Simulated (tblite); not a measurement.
# C5H9NSi: geometry relaxation

- system: C5H9NSi
- method: GFN2-xTB geometry optimisation, gas phase (tblite 0.8.0)

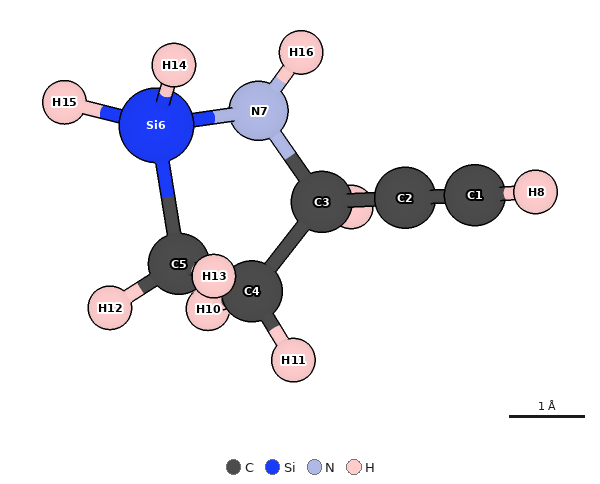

Fig. 1: The structure as given in the input (ball-and-stick view, seen at a tilt; atoms are numbered from 1 in the order of the input).

### The input
```
{"job": {"kind": "relax", "xc": "GFN2-xTB", "basis": "xTB"}, "charge": 0, "multiplicity": 1}
C      2.838100    -0.126000     0.514300
C      1.810700    -0.207400    -0.132800
C      0.580000    -0.319000    -0.906600
C     -0.458600    -1.233000    -0.222900
C     -1.209000    -0.424700     0.869400
Si    -1.295400     1.319000     0.132000
N     -0.072800     1.008600    -1.052000
H      3.735500    -0.039000     1.084800
H      0.816200    -0.713400    -1.902700
H     -1.188900    -1.590500    -0.957400
H      0.001000    -2.132800     0.225900
H     -2.200000    -0.846900     1.068600
H     -0.637300    -0.405300     1.803400
H     -0.791200     2.363700     1.054000
H     -2.566200     1.618500    -0.558500
H      0.630500     1.737400    -1.030900
```

The first line tells a small driver script what to run in tblite; the rest is the geometry in Å.

Launched with:
```bash
OMP_NUM_THREADS=1 python <driver script> task.json out
```

### Log
```
step      E/eV     max force
  0    -541.11379    1.829
  1    -541.09618    4.345
  2    -541.17955    0.584
  3    -541.19833    0.514
  4    -541.24173    0.679
  5    -541.25465    0.408
  6    -541.27300    0.414
  7    -541.28484    0.524
  8    -541.29470    0.341
  9    -541.29980    0.162
 10    -541.30519    0.202
 11    -541.31054    0.260
 12    -541.31575    0.258
 13    -541.31986    0.136
 14    -541.32277    0.109
 15    -541.32499    0.122
 16    -541.32685    0.120
 17    -541.32835    0.166
 18    -541.32950    0.069
 19    -541.33052    0.080
 20    -541.33112    0.066
 21    -541.33180    0.081
 22    -541.33271    0.082
 23    -541.33363    0.082
 24    -541.33436    0.065
 25    -541.33491    0.056
 26    -541.33544    0.054
 27    -541.33608    0.070
 28    -541.33667    0.073
 29    -541.33704    0.045
 30    -541.33725    0.035
 31    -541.33744    0.042
 32    -541.33768    0.046
 33    -541.33791    0.043
 34    -541.33814    0.040
 35    -541.33837    0.042
 36    -541.33862    0.046
 37    -541.33888    0.040
 38    -541.33911    0.039
 39    -541.33931    0.036
 40    -541.33955    0.045
 41    -541.33983    0.053
 42    -541.34010    0.041
 43    -541.34030    0.030
 44    -541.34046    0.026
 45    -541.34064    0.033
 46    -541.34084    0.040
 47    -541.34104    0.036
 48    -541.34124    0.033
 49    -541.34142    0.035
 50    -541.34160    0.036
 51    -541.34174    0.025
 52    -541.34183    0.020
 53    -541.34190    0.016
 54    -541.34196    0.022
 55    -541.34202    0.017
 56    -541.34208    0.024
 57    -541.34213    0.025
 58    -541.34220    0.025
 59    -541.34229    0.029
 60    -541.34238    0.023
 61    -541.34245    0.025
 62    -541.34251    0.024
 63    -541.34258    0.024
 64    -541.34267    0.029
 65    -541.34275    0.025
 66    -541.34280    0.017
 67    -541.34283    0.018
 68    -541.34286    0.016
 69    -541.34290    0.018
 70    -541.34295    0.016
 71    -541.34298    0.015
 72    -541.34301    0.010
```

### Trajectory as extended XYZ (Å, eV, eV/Å), 7 of the 73 frames kept, from step=0 to step=72
```
16
Properties=species:S:1:pos:R:3:forces:R:3 step=0 energy=-541.11379
C     2.8381   -0.1260    0.5143   -1.2830  -0.0380  -0.7740
C     1.8107   -0.2074   -0.1328    1.5340  -0.1040   0.9910
C     0.5800   -0.3190   -0.9066   -0.5390   0.3840   0.3610
C    -0.4586   -1.2330   -0.2229   -0.2510  -0.2410   0.7200
C    -1.2090   -0.4247    0.8694    0.0190  -0.1410  -0.2650
Si   -1.2954    1.3190    0.1320   -0.0500   0.1630   0.0710
N    -0.0728    1.0086   -1.0520    0.6860  -0.1630   0.1680
H     3.7355   -0.0390    1.0848   -0.5600  -0.0420  -0.3620
H     0.8162   -0.7134   -1.9027    0.0660   0.0660  -0.0400
H    -1.1889   -1.5905   -0.9574    0.1620   0.2340  -0.0190
H     0.0010   -2.1328    0.2259    0.0460   0.3870  -0.2390
H    -2.2000   -0.8469    1.0686    0.3650  -0.0810   0.0370
H    -0.6373   -0.4053    1.8034   -0.1290  -0.1730  -0.1880
H    -0.7912    2.3637    1.0540   -0.3540  -0.1420  -0.0700
H    -2.5662    1.6185   -0.5585    0.2400   0.0030   0.1530
H     0.6305    1.7374   -1.0309    0.0490  -0.1130  -0.5440
16
Properties=species:S:1:pos:R:3:forces:R:3 step=12 energy=-541.31575
C     2.8225   -0.1232    0.5262   -0.2110  -0.0590  -0.1360
C     1.8084   -0.2737   -0.0968    0.1900   0.0110   0.0420
C     0.5751   -0.3170   -0.8717   -0.0860   0.0350  -0.0100
C    -0.4781   -1.2218   -0.2084    0.1640  -0.0460  -0.0410
C    -1.2077   -0.4270    0.8709    0.0060   0.0690  -0.0430
Si   -1.2651    1.3380    0.1593    0.0120   0.0130  -0.0140
N    -0.0078    1.0160   -0.9731    0.0720   0.0250  -0.0140
H     3.7171   -0.0372    1.0689   -0.0280  -0.0080   0.0140
H     0.8043   -0.6888   -1.8887    0.0410   0.0470   0.1790
H    -1.1884   -1.5525   -0.9692    0.0100   0.0910   0.0120
H     0.0169   -2.1048    0.1979   -0.0280  -0.0860   0.0330
H    -2.1717   -0.8817    1.0829   -0.0450   0.0510   0.0040
H    -0.6383   -0.4405    1.7996    0.0470  -0.0140  -0.0030
H    -0.9394    2.3887    1.1333   -0.0480  -0.0820  -0.0170
H    -2.5177    1.6308   -0.5548    0.0860   0.0000   0.0220
H     0.6622    1.7036   -1.2877   -0.1820  -0.0470  -0.0270
16
Properties=species:S:1:pos:R:3:forces:R:3 step=24 energy=-541.33436
C     2.8332   -0.1402    0.5381    0.0370   0.0010   0.0530
C     1.8172   -0.2686   -0.0810   -0.0270   0.0230  -0.0400
C     0.5885   -0.3131   -0.8596    0.0010   0.0400   0.0170
C    -0.4670   -1.2170   -0.2081   -0.0250  -0.0170   0.0090
C    -1.1900   -0.4204    0.8768   -0.0050  -0.0420  -0.0150
Si   -1.2604    1.3385    0.1636    0.0000  -0.0100   0.0230
N    -0.0181    1.0037   -0.9726   -0.0420   0.0360  -0.0200
H     3.7204   -0.0594    1.0926    0.0030  -0.0140   0.0090
H     0.8351   -0.6875   -1.8659    0.0230   0.0050   0.0170
H    -1.1801   -1.5031   -0.9826   -0.0360  -0.0100   0.0160
H    -0.0034   -2.1223    0.1865    0.0120  -0.0280  -0.0030
H    -2.1627   -0.8571    1.0910    0.0070  -0.0250  -0.0020
H    -0.6163   -0.4476    1.8042    0.0030   0.0350  -0.0420
H    -0.9772    2.3565    1.1783    0.0290   0.0200  -0.0030
H    -2.4940    1.6489   -0.5672   -0.0040   0.0030   0.0150
H     0.5673    1.6977   -1.4053    0.0250  -0.0170  -0.0340
16
Properties=species:S:1:pos:R:3:forces:R:3 step=36 energy=-541.33862
C     2.8205   -0.1463    0.5666   -0.0250   0.0000  -0.0160
C     1.8045   -0.2431   -0.0595    0.0440  -0.0090  -0.0100
C     0.5880   -0.3030   -0.8573   -0.0030  -0.0160  -0.0010
C    -0.4644   -1.2179   -0.2143    0.0130   0.0000  -0.0180
C    -1.1833   -0.4239    0.8730    0.0010   0.0110  -0.0040
Si   -1.2604    1.3392    0.1658   -0.0130  -0.0020   0.0030
N    -0.0415    1.0007   -0.9949   -0.0120  -0.0330   0.0010
H     3.7134   -0.0851    1.1147   -0.0180   0.0060   0.0280
H     0.8634   -0.6802   -1.8553   -0.0110  -0.0030   0.0160
H    -1.1819   -1.4982   -0.9874   -0.0070  -0.0020  -0.0030
H    -0.0014   -2.1283    0.1721    0.0110   0.0190  -0.0010
H    -2.1470   -0.8734    1.0996   -0.0080   0.0150   0.0120
H    -0.5969   -0.4335    1.7917    0.0090  -0.0220   0.0020
H    -0.9456    2.3528    1.1780    0.0150  -0.0010  -0.0080
H    -2.5030    1.6650   -0.5409   -0.0050   0.0000   0.0100
H     0.5280    1.6841   -1.4632    0.0090   0.0360  -0.0120
16
Properties=species:S:1:pos:R:3:forces:R:3 step=48 energy=-541.34124
C     2.7909   -0.1457    0.5937   -0.0040   0.0100   0.0130
C     1.7974   -0.2334   -0.0682   -0.0030  -0.0220  -0.0180
C     0.5865   -0.3013   -0.8755    0.0040  -0.0040   0.0120
C    -0.4579   -1.2187   -0.2242   -0.0160  -0.0080   0.0060
C    -1.1664   -0.4255    0.8710    0.0060  -0.0040   0.0160
Si   -1.2487    1.3385    0.1708    0.0220   0.0180  -0.0160
N    -0.0545    0.9965   -1.0150   -0.0080  -0.0100  -0.0260
H     3.6616   -0.0864    1.1773   -0.0140   0.0090  -0.0060
H     0.8624   -0.6853   -1.8701    0.0020   0.0210   0.0060
H    -1.1811   -1.5042   -0.9895   -0.0120   0.0020  -0.0110
H     0.0140   -2.1244    0.1610    0.0060  -0.0090  -0.0020
H    -2.1314   -0.8666    1.1086    0.0010  -0.0150  -0.0080
H    -0.5700   -0.4460    1.7824    0.0100   0.0080   0.0220
H    -0.8950    2.3582    1.1623    0.0090   0.0030   0.0260
H    -2.5122    1.6716   -0.4922   -0.0070  -0.0020  -0.0180
H     0.4968    1.6816   -1.5036    0.0030   0.0040   0.0030
16
Properties=species:S:1:pos:R:3:forces:R:3 step=60 energy=-541.34238
C     2.7625   -0.1335    0.6133    0.0080   0.0040  -0.0070
C     1.7887   -0.2329   -0.0755   -0.0050  -0.0020   0.0020
C     0.5831   -0.3049   -0.8883   -0.0220  -0.0030   0.0010
C    -0.4586   -1.2208   -0.2303   -0.0110  -0.0050   0.0130
C    -1.1535   -0.4271    0.8739   -0.0020   0.0120   0.0030
Si   -1.2338    1.3384    0.1736   -0.0090   0.0000   0.0020
N    -0.0627    0.9899   -1.0339   -0.0010   0.0140  -0.0020
H     3.6253   -0.0690    1.2065    0.0100   0.0110   0.0130
H     0.8619   -0.6871   -1.8822   -0.0040  -0.0090   0.0060
H    -1.1931   -1.5015   -0.9870    0.0150  -0.0020  -0.0100
H     0.0163   -2.1273    0.1495   -0.0080  -0.0180  -0.0110
H    -2.1184   -0.8662    1.1173    0.0110  -0.0020  -0.0050
H    -0.5511   -0.4492    1.7821    0.0060  -0.0020  -0.0070
H    -0.8637    2.3477    1.1713    0.0010   0.0000   0.0010
H    -2.5002    1.6754   -0.4831    0.0030   0.0080   0.0030
H     0.4898    1.6773   -1.5186    0.0060  -0.0060  -0.0010
16
Properties=species:S:1:pos:R:3:forces:R:3 step=72 energy=-541.34301
C     2.7529   -0.1166    0.6178   -0.0040   0.0000   0.0030
C     1.7818   -0.2349   -0.0722    0.0040   0.0000   0.0000
C     0.5799   -0.3128   -0.8905    0.0040   0.0030   0.0010
C    -0.4653   -1.2261   -0.2360    0.0000   0.0040  -0.0020
C    -1.1488   -0.4298    0.8728    0.0010   0.0010   0.0050
Si   -1.2265    1.3373    0.1756    0.0000   0.0030   0.0000
N    -0.0645    0.9831   -1.0401    0.0000   0.0000   0.0050
H     3.6086   -0.0384    1.2204    0.0010   0.0040  -0.0060
H     0.8616   -0.6969   -1.8826    0.0040  -0.0030   0.0040
H    -1.2011   -1.4960   -0.9954   -0.0030  -0.0040   0.0020
H     0.0026   -2.1394    0.1368   -0.0080  -0.0010  -0.0050
H    -2.1106   -0.8676    1.1285   -0.0040   0.0000  -0.0070
H    -0.5343   -0.4518    1.7728    0.0010  -0.0060   0.0080
H    -0.8483    2.3389    1.1790    0.0050  -0.0040  -0.0070
H    -2.4897    1.6919   -0.4769   -0.0020  -0.0030   0.0030
H     0.4942    1.6679   -1.5213    0.0010   0.0050  -0.0040
```

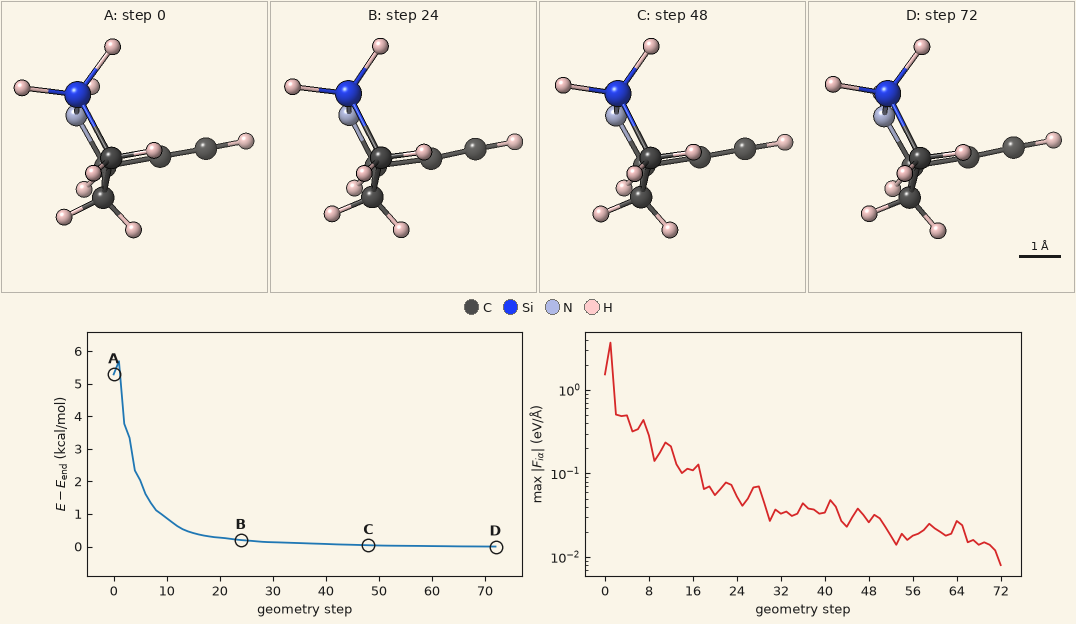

Fig. 2: Frames of the relaxation (ball-and-stick view, seen at a tilt) above the curves, on which the letters mark them (steps are counted from 0).

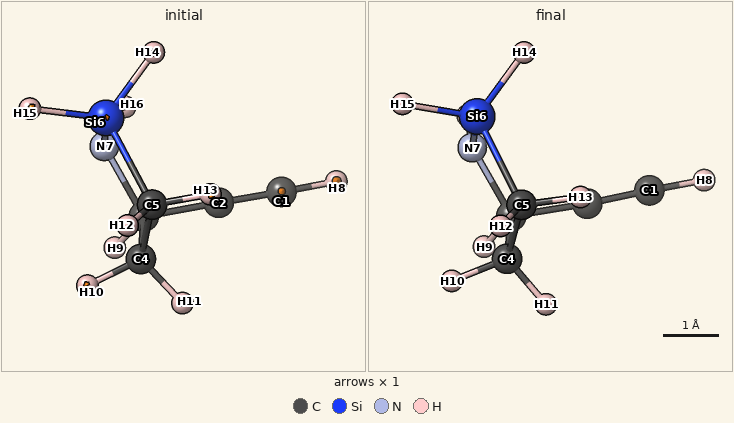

Fig. 3: Before (left) and after (right) the relaxation, at one scale (ball-and-stick view, seen at a tilt). The orange arrows give the displacements, at true length. The energy falls by 5.29 kcal/mol in 72 geometry steps. The largest force component goes from 1.5 to 0.008 eV/Å. The atom that moves furthest after the best rigid fit is H16 (0.52 Å). Largest moves by element: H 0.52 Å, C 0.13 Å, Si 0.08 Å, N 0.03 Å. Among the contacts that change: C3–N7 1.487 → 1.455 Å, C4–C5 1.552 → 1.527 Å, C1–C2 1.217 → 1.197 Å, C1–H8 1.067 → 1.050 Å. Among the angles that change: Si6–N7–H16 110.3° → 125.0°, N7–Si6–H14 108.2° → 116.8°, H14–Si6–H15 116.1° → 111.2°. (Atoms are counted from 1 in the order of the input.)

### Summary

- outcome: converged
- total energy: −541.3430 eV
- hardware: 1 CPU thread, shared host
- wall time: 0.76 s
- peak memory: 0.18 GiB

Hardware used: one thread of Arm Neoverse N1. The machine was shared with other jobs.
